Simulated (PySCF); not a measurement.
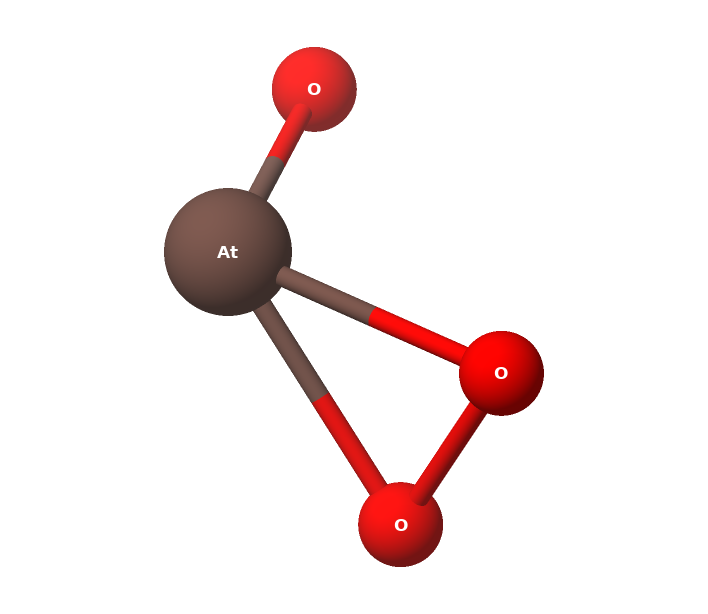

Rendered structure (ball-and-stick style).

State: charge +1, singlet.

Question: Count the atoms of each element.

Answer: AtO3(+), 4 atoms: 1 astatine and 3 oxygen.

Question: How many atoms are distinct by symmetry?

Answer: 3: 1 At, 2 O, 1 O.

The parts below concern this one geometry. Atoms keep their numbers from picture to picture. Computed geometry: PBE0/def2-TZVP with core potentials optimisation.

**Electronic properties**

Properties computed with RKS-based PBE0, At def2-TZVP with ECP60, O def2-TZVP; scalar-relativistic core potentials; density fitting (PySCF 2.14.0).

Predict the main results.

- HOMO energy (Kohn–Sham orbital): −14.76 eV
- LUMO energy (Kohn–Sham orbital): −11.20 eV
- HOMO–LUMO gap: 3.56 eV
- mean static polarisability: 39.8 bohr³
- ideal-gas entropy at 298 K (rigid rotor, harmonic): 306.2 J/(mol K)
- harmonic zero-point energy: 20.2 kJ/mol

**Vibrations**

Harmonic vibrations computed with RKS-based PBE0, At def2-TZVP with ECP60, O def2-TZVP; scalar-relativistic core potentials; density fitting (PySCF 2.14.0) at a stationary point of the same level.

Question: List the wavenumbers.

Answer: 6 modes: 229, 237, 475, 596, 897, 939 cm⁻¹.

**Bond orders**

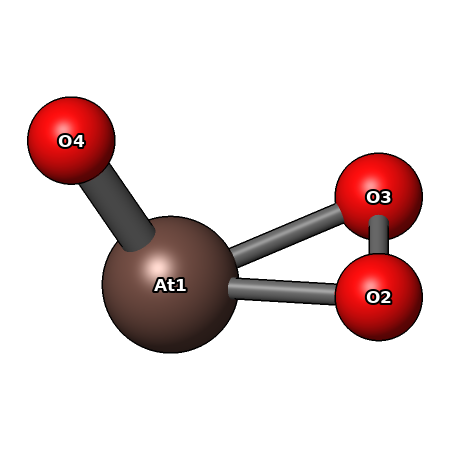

The thickness of each stick grows with its Mayer bond order. Computed with PBE0/def2-TZVP, core potentials on At (PySCF 2.14.0).

Question: Which bond has the highest Mayer bond order?

Answer: At1–O4, 1.91, at a length of 1.827 Å.

Question: Which bond has the lowest Mayer bond order?

Answer: O2–O3, 0.88, at 1.461 Å.

List the Mayer bond orders of At1–O2, At1–O4, O2–O3 (one bond of each equivalent set).

| bond | Mayer order | length (Å) |
| --- | --- | --- |
| At1–O2 | 0.98 | 2.024 |
| At1–O4 | 1.91 | 1.827 |
| O2–O3 | 0.88 | 1.461 |

**Thermal motion**

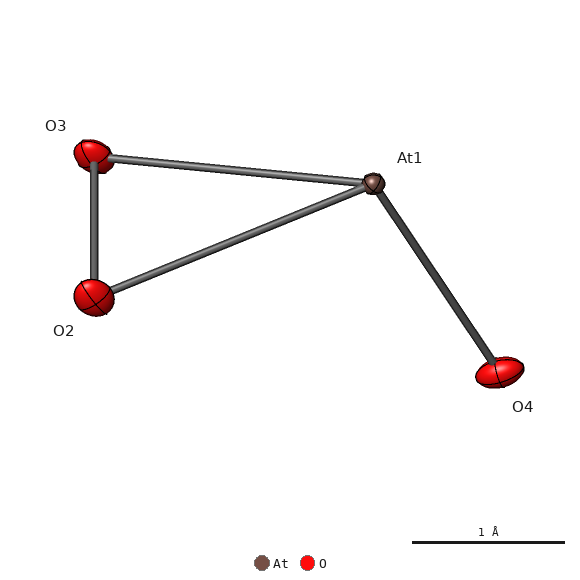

Displacement ellipsoids at the 50 % level, enlarged 2 times, from the internal vibrations of the free molecule (harmonic, no overall translation or rotation; no half-axis is drawn under 0.075 Å). Vibrations computed with RKS-based PBE0, At def2-TZVP with ECP60, O def2-TZVP; scalar-relativistic core potentials; density fitting (PySCF 2.14.0). Temperature: 0 K (zero-point motion alone).

Give the displacement parameters, one line for each set of equivalent atoms.

```
  atom  U_eq (Å²)   rms amplitudes (Å)
   At1    0.00002  0.003, 0.004, 0.007
O2, O3     0.0016  0.027, 0.040, 0.049
    O4     0.0017  0.033, 0.033, 0.053
```

Run time: the PySCF run behind this (4 atoms in its input) took 53 s of wall time on 4 threads of Arm Neoverse V1. The host was shared with other jobs.
